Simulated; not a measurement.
# ZrB: a single point and what it writes

Aim: for ZrB, a borrowed structure type, volume estimated, find its forces and stress, its levels, and how its atoms share the electrons. The atoms and the cell stay fixed.

All numbers below are computed with an electronic-structure code (DFT, r2SCAN, no spin polarisation, plane waves, PAW).

### Step 1. The cell

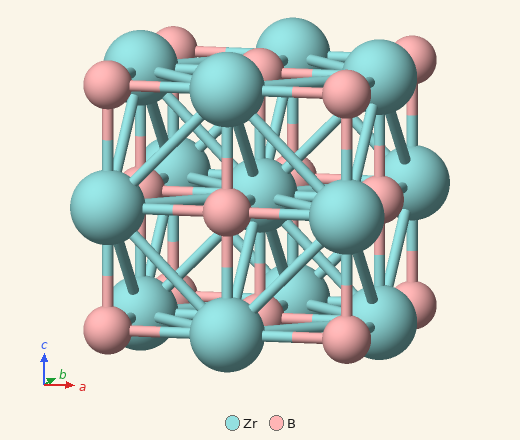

Viewed slightly off an axis; zirconium light teal, boron pink. The cell drawn here is the conventional one, which holds 4 of the cells typed in the input.

The structure is cubic, space group Fm-3m (No. 225). The conventional cell has a = 4.428 Å, b = 4.428 Å, c = 4.428 Å, α = 90.00°, β = 90.00°, γ = 90.00°. Around Zr (site symmetry m-3m) lie 6 B at 2.21 Å. B (site symmetry m-3m) is surrounded by 6 Zr at 2.21 Å.

Its coordinates follow in the input file.

The run starts from a saved solution of this cell (checkpoint.read), perhaps found on another mesh.

### Step 2. Self-consistent run

Contents of input.yaml:

```yaml
crystal:
  lattice:
    - [0.0, 2.213883, 2.213883]
    - [2.213883, 0.0, 2.213883]
    - [2.213883, 2.213883, 0.0]
  atoms:
    - { symbol: Zr, position: [0.5, 0.5, 0.5] }
    - { symbol: B, position: [0.0, 0.0, 0.0] }
  symmetry: { tolerance: 0.0003 }
kpoints:
  mp_grid: { grid: [13, 13, 13], shift: [0, 0, 0] }
  band_path:
    path:
      - [0.0, 0.0, 0.0]
      - [0.5, 0.0, 0.5]
      - [0.625, 0.25, 0.625]
      - [0.375, 0.375, 0.75]
      - [0.0, 0.0, 0.0]
      - [0.5, 0.5, 0.5]
      - [0.5, 0.25, 0.75]
      - [0.5, 0.0, 0.5]
    npoints: 8
magnetization:
  spin_polarized: false
scf:
  occupations: { method: fermi_dirac }
  lower_state_search: "off"
  max_iter: 200
hamiltonian:
  pseudopotentials: { kind: paw }
  xc: r2scan
basis:
  ecutwfc: 500
  fft_grid_basis: typed
output:
  forces: true
  stress: true
  eigenvalues: true
  bader: true
  populations: true
  elf: true
  write_potential: true
  volumetric_format: npy
  dos:
    e_range: [-12, 8]
    de: 0.05
    projected: { site_lists: { B: [B], Zr: [Zr] } }
checkpoint:
  read: saved_state
```

On the command line:

```console
dft run input.yaml --threads 1 --pin off --max-ram 2560MiB --backend cpu --events-out ev --progress --plain --runs-dir out
```

Log:

```text
Warning: RAYON_NUM_THREADS=1 ignored (pool sized by the plan → 1); use --threads N
Engine: dft, x86_64-unknown-linux-gnu
Pseudopotentials: kind: paw
Pseudopotential: Zr, paw, valence charge 12, recommended cutoff 500 eV (meta_gga), Zr.paw
Pseudopotential: B, paw, valence charge 3, recommended cutoff 500 eV (meta_gga), B.paw
Functional definition: r2SCAN
  parameter k0 = 0.174
  parameter k1 = 0.065
  parameter a1 = 4.9479
  exchange = r2scan_x(k0 = k0, k1 = k1, a1 = a1)
  correlation = r2scan_c
Crystal: 2 atoms, lattice volume = 21.702 Å³
Basis set: ecut = 500 eV, 537 PW (Γ), exchange–correlation on 96×96×96 points (64 copies of the dense FFT grid, shifted against one another)
Bands: 12, of which v1, the nominal top of the filled ones, is band 8 counted from 1 (7 counted from 0)
Symmetry: 48 space group operations
Space group: Fm-3m (ITA 225), of the structure as read, at distance tolerance 8.4e-4 Å
k-points: 84 of 2197
Non-local potential: Zr, projectors of the file, l = 0: 3, l = 1: 2, l = 2: 2, l = 3: 2
Non-local potential: B, projectors of the file, l = 0: 2, l = 1: 2, l = 2: 1
PAW form: soft (Blöchl's): semilocal exchange-correlation on the pseudo side does not see the compensation charge
PAW frozen core: Zr, regenerated for the run's functional (the file was generated under x = pbe(κ = 0.804, μ = 0.2195149727645171), c = pbe(β = 0.06672455060314922))
PAW frozen core: B, regenerated for the run's functional (the file was generated under x = pbe(κ = 0.804, μ = 0.2195149727645171), c = pbe(β = 0.06672455060314922))
PAW one-centre angular grid: Zr, 590 points (default); XC on 160 Gauss nodes
PAW one-centre angular grid: B, 302 points (default); XC on 160 Gauss nodes
Initial density: read from a saved state, or passed on in memory by an earlier SCF of this step, an earlier step, the calling program or the single point that the run made first
Initial wavefunctions: pseudopotential atomic-orbital guess
Functional: x = r2scan, c = r2scan; τ floored in thin density (d = 2e-4 eV/Å³)
iter 1 solved again at ethr=1.65e-6 eV; its pass at ethr=3.10e-3 eV (dr2=2.48e-4 eV) is discarded
SCF iter   1: F=-4350.727471 eV  HF=-4350.728953 eV  |F-HF|=1.48e-3  |Δ(HF+E_count)|=         —  Δρ=1.41e-3  dr2=2.27e-4  dr2_τ=2.95e-3  ethr=1.65e-6  ⟨swp⟩=2.1  Hψ=8312  notcnv=0
preconditioner: auto → none  [metal: Δε(μ)=0.028 eV  Ē_g=19.850 eV  σ=0.100 eV  W_gap=0.07  n_scr=8 (ndim 8)  ℏωp=28.7 eV  f_vac=0.000  D(μ)=0.91/eV (n_scr^D=8)]
SCF iter   2: F=-4350.727552 eV  HF=-4350.727483 eV  |F-HF|=6.91e-5  |Δ(HF+E_count)|=   1.47e-3  Δρ=8.00e-4  dr2=7.73e-5  dr2_τ=1.89e-5  ethr=1.51e-6  ⟨swp⟩=2.0  Hψ=1957  notcnv=0
SCF iter   3: F=-4350.727549 eV  HF=-4350.727568 eV  |F-HF|=1.88e-5  |Δ(HF+E_count)|=   8.42e-5  Δρ=2.97e-4  dr2=2.61e-5  dr2_τ=3.75e-6  ethr=5.15e-7  ⟨swp⟩=2.0  Hψ=1308  notcnv=0
SCF iter   4: F=-4350.727560 eV  HF=-4350.727560 eV  |F-HF|=1.26e-7  |Δ(HF+E_count)|=   7.70e-6  Δρ=5.29e-5  dr2=6.10e-7  dr2_τ=1.12e-7  ethr=1.74e-7  ⟨swp⟩=2.3  Hψ=1418  notcnv=0
SCF iter   5: F=-4350.727560 eV  HF=-4350.727560 eV  |F-HF|=9.13e-9  |Δ(HF+E_count)|=   6.58e-8  Δρ=1.32e-5  dr2=2.98e-8  dr2_τ=3.30e-9  ethr=6.67e-10  ⟨swp⟩=9.8  Hψ=6888  notcnv=0
SCF 1 converged in 5 iterations: F = -4350.727560 eV  dr2 = 2.98e-8
NSCF: frozen V_eff on 57 k-points
SCF converged after 5 iterations
Free energy (F): -4350.727560 eV
Harris-Foulkes:  -4350.727560 eV  (|F-HF|=9.13e-9)
Internal energy: -4350.696753 eV  (E = F + TS)
E sigma→0 (E₀):  -4350.712156 eV
Entropy (-TS):   -0.030807 eV (-15.403 meV/atom)
Fermi energy:    17.114511 eV
--- Per-component energies (eV) ---
  E_band       = -10.202514
  E_kinetic    = 399.076384
  E_local      = -487.735612  (includes V_loc(G=0)·N_el)
  E_nonlocal   = 93.518237
  E_hartree    = 158.178469
  E_xc         = -193.100630
  E_vxc        = -261.332185  (∫ρ·V_xc dr)
  E_paw        = -3052.211918  (= ΣΔE_a)
  E_vpaw       = -84.982469  (= ΣTr[D̂ρ^β])
  E_aug_tail   = 0.000007  (compensation charges beyond the density's cutoff)
  E_vtau       = 14.896656  (kinetic-family band-sum trace: ∫τ·v_τ [+ j·A + Jᵃ·Aᵃ] dr)
  E_ewald      = -1268.238506
  E_core_change = -0.183184  (= ΣΔE_core)
  E_smearing   = -0.030807  (= −TS)
  E_closure    = 0.000000  (closes the sum)
  Σ components = -4350.727560   (vs F -4350.727560, Δ=0.00e0)
--- Forces (eV/Å), atoms counted from 1 ---
  atom   1  Zr     0.00000000    -0.00000000     0.00000000
  atom   2  B     -0.00000000     0.00000000    -0.00000000
  max |Σ_I F_I| component: 2.59e-29 eV/Å
--- Stress (GPa, compression-positive) ---
       89.551411      -0.000000       0.000000
       -0.000000      89.551411       0.000000
        0.000000      -0.000000      89.551411
  P = ⅓ Tr σ = 89.5514 GPa (895.514 kbar)
--- Band table (eV; the first three rows and the last of 84) ---
  k-point 0: bands = ["-30.7456", "-7.6041", "-7.6041", "-7.6041", "8.0319", "19.3411", "19.3411", "19.3411", "21.4431", "21.4431", "21.4431", "21.4679"]
  k-point 1: bands = ["-30.7318", "-7.7099", "-7.6126", "-7.6126", "8.2427", "18.7318", "19.1832", "19.1832", "20.1746", "20.1746", "21.7813", "23.2907"]
  k-point 2: bands = ["-30.6935", "-7.9941", "-7.6359", "-7.6359", "8.8304", "17.5878", "18.1150", "18.1150", "20.3542", "20.3542", "22.2598", "25.3457"]
  k-point 83: bands = ["-30.4182", "-8.7051", "-8.5692", "-8.1669", "10.9605", "15.6793", "16.1148", "16.5273", "22.9571", "23.6736", "25.7706", "27.6155"]
--- Löwdin populations: 2 sites ---
  site symbol       q [e]
     0     Zr     11.5197
     1      B      3.4545
  spilling = 0.001717 (of n_electrons = 15.000000)
--- Bader charges: 2 sites ---
  site symbol  charge [e]  shift [e]
     0     Zr      1.4048     0.0027
     1      B     -1.4048     0.0027
  estimated error of the sums over rays = 8.3e-4 e
```

Wall time 11 s (1 thread of an x86-64 CPU, shared host); peak memory 0.41 GiB.

### Step 3. Forces and stress

All forces vanish by the symmetry of the sites.

Diagonalising the stress gives 89.55, 89.55, 89.55 GPa, so P = 89.55 GPa (positive in compression).

### Step 4. Bands along the path

bands.tsv at the labelled points (eV, zero at the Fermi level):

```
point  band 6  band 7  band 8  band 9  band 10  band 11
    Γ    2.23    2.23    2.23    4.33     4.33     4.33
    X   -1.61    0.31    3.22    3.22     6.57     8.58
    U   -1.93   -0.39    0.29    3.87     7.41     8.97
    K   -1.93   -0.39    0.29    3.87     7.41     8.97
    Γ    2.23    2.23    2.23    4.33     4.33     4.33
    L   -3.22   -1.89   -1.89    7.09     7.09     9.20
    W   -1.20   -0.89   -0.89    6.27     6.27     8.60
    X   -1.61    0.31    3.22    3.22     6.57     8.58
```

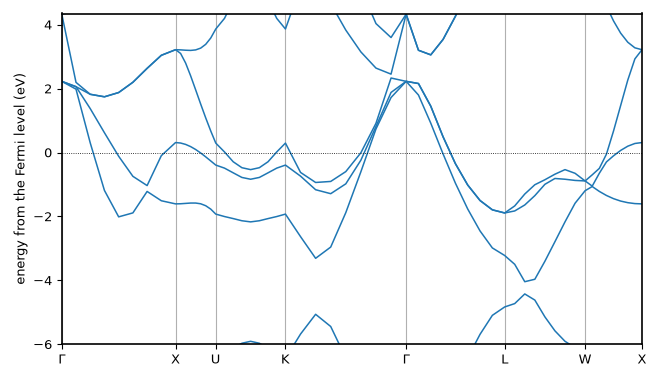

Bands along the path (those far from the Fermi level are not drawn).

### Step 5. Density of states

States per cell by energy window, from dos.tsv and pdos.tsv (tetrahedra; eV from the Fermi level):

```
from    to  total   B s   B p  Zr s  Zr p  Zr d
-4.0  -3.5   0.13  0.03  0.04  0.01  0.01  0.05
-3.5  -3.0   0.31  0.04  0.11  0.03  0.01  0.13
-3.0  -2.5   0.38  0.03  0.15  0.03  0.01  0.17
-2.5  -2.0   0.42  0.02  0.17  0.03  0.02  0.19
-2.0  -1.5   0.52  0.01  0.18  0.02  0.02  0.29
-1.5  -1.0   0.80  0.03  0.29  0.01  0.02  0.45
-1.0  -0.5   1.76  0.04  0.70  0.01  0.10  0.90
-0.5   0.0   0.70  0.01  0.31  0.00  0.03  0.33
 0.0   0.5   0.37  0.01  0.16  0.00  0.01  0.18
 0.5   1.0   0.25  0.00  0.11  0.00  0.01  0.13
 1.0   1.5   0.19  0.00  0.09  0.00  0.00  0.09
 1.5   2.0   0.12  0.00  0.06  0.00  0.00  0.06
 2.0   2.5   0.13  0.00  0.06  0.00  0.00  0.07
```

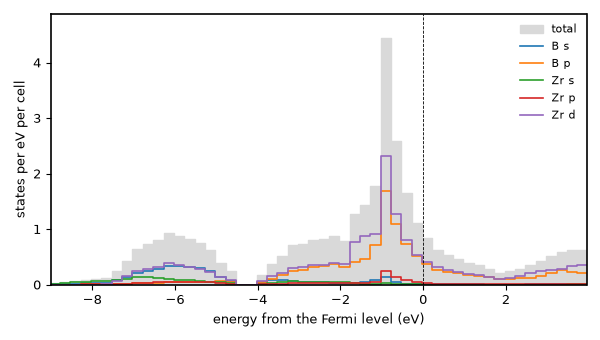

Total and projected density of states, in bins of 0.25 eV.

### Step 6. Charges

Gathered by element (positive charge: electrons given up):

```
element  atoms  Bader charge (e)  Bader volume (Å³)  Löwdin charge (e)
     Zr      1             +1.40               10.9              +0.48
      B      1             -1.40               10.8              -0.46
```

The Löwdin projection spills 0.2 % of the electrons and depends on the orbitals chosen; where it disagrees with Bader's partition, neither is an observable.

### Step 7. Maps of the fields

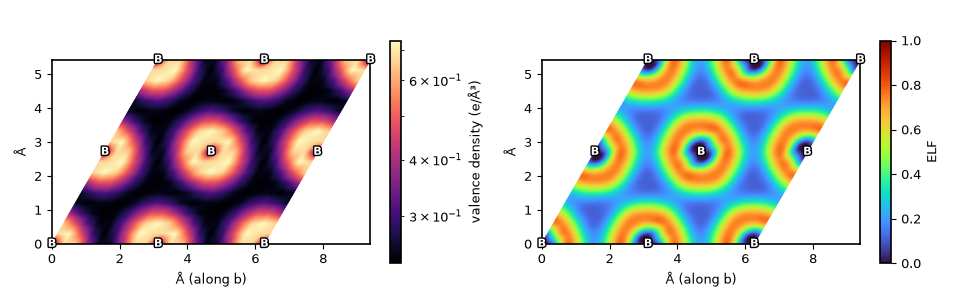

Valence density (left, log scale) and ELF (right) in the plane spanned by b and c at height 0.000 along a (axes of the input's cell); atoms within 0.2 Å are lettered, 2×2 cells. Inside the augmentation spheres the fields are the smooth ones.

Along short contacts, where the density is least:

```
contact  length (Å)  minimum at (fraction)  density (e/Å³)   ELF
 Zr1–B2       2.214                   0.55           0.537  0.37
```

### Step 8. Summary of results

| quantity | value |
| --- | --- |
| largest force | 0.000 eV/Å |
| pressure | 89.6 GPa |
| formation energy (elements from separate runs) | 0.43 eV/atom |
| character | metal |
| density of states, mean within 0.25 eV of the Fermi level | 0.98 per eV per cell |
| Bader charges | Zr +1.40, B -1.40 e |

In words: It is a metal; within 0.25 eV of the Fermi level the density of states averages 0.98 per eV per cell, mostly Zr d (49 %) and B p (45 %). Zr loses most charge (+1.40 e on average) and B gains most (-1.40 e). Set against separate runs on the elements (Zr hcp, alpha-rhombohedral (B12)), it forms at 0.43 eV per atom, so at this geometry it is not bound against them. At 89.6 GPa the cell is compressed and would expand.

Caveats: atoms or cell far from equilibrium.
